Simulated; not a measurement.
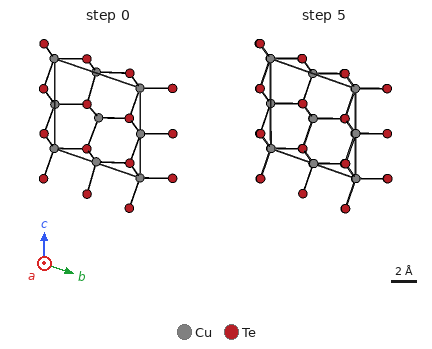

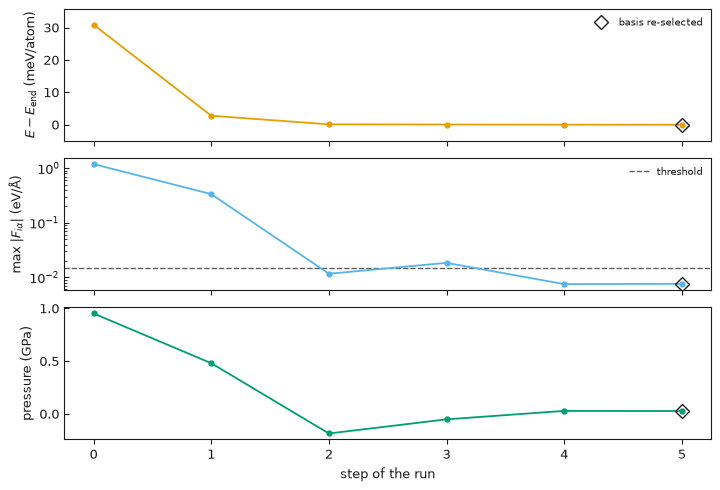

First and last geometry of a relaxation of crystalline CuTe (built on the zinc blende_216 type) (coarse preliminary run), with the history of the run. Style: ball-and-stick. Shown: the cell of the calculation, along the a axis.

The calculation used DFT PBE, scalar-relativistic, plane waves, PAW. Settings: plane-wave cutoff 420 eV; k-point mesh 6 × 4 × 4; occupations gaussian; smearing width 0.1 eV; no spin polarisation; cell and atoms relaxed; force threshold 0.015 eV/Å; at most 120 steps.

Read the history and describe the run.

Answer. It converged. A Cu atom moves most relative to the cell: 0.16 Å along [−1 1 −1]. By element the largest moves are Cu 0.16 Å, Te 0.06 Å. The drawn cell changes as follows: a 4.110 → 4.166 Å (+1.4 %), b 7.278 → 7.227 Å (−0.7 %), c 7.212 → 7.224 Å (+0.2 %), α 109.0° → 109.8°, γ 91.4° → 90.4°; the volume changes by +0.4 %. Among the contacts that change: Cu–Te 2.692 → 2.553 Å, Cu–Te 2.421 → 2.550 Å, Cu–Te 2.669 → 2.553 Å, Cu–Te 2.457 → 2.555 Å. Among the angles between lasting bonds that change: Te–Cu–Te 116.0° → 109.6°, Cu–Te–Cu 116.0° → 109.6°, Te–Cu–Te 103.4° → 109.0°. Within 0.06 Å the space group is P1 at the start and I-4m2 at the end; at a tighter tolerance small leftover displacements or strains of the cell lower it. After 4 accepted moves (5 points after the start) the energy has fallen by 30.9 meV per atom. The largest force component goes from 1.2 to 0.0076 eV/Å. Pressure: 0.95 GPa at the start and 0.03 GPa at the end. At 1 point the geometry stayed and the basis and grid were re-selected for the new cell (energy shift of less than 0.05 meV per atom at most each time). The run took 11 min on 1 thread of Arm Neoverse V1, with other jobs on the host, peak memory 0.94 GiB.

| step | E − E(0), meV/atom | largest force component, eV/Å | pressure, GPa | volume, Å³/atom | note |
| --- | --- | --- | --- | --- | --- |
| 0 | 0.00 | 1.1886 | 0.95 | 25.491 |  |
| 1 | -28.11 | 0.3353 | 0.48 | 25.394 |  |
| 2 | -30.76 | 0.0117 | -0.18 | 25.680 |  |
| 3 | -30.83 | 0.0185 | -0.05 | 25.618 |  |
| 4 | -30.88 | 0.0075 | 0.03 | 25.582 |  |
| 5 | -30.89 | 0.0076 | 0.03 | 25.582 | same geometry, new basis |
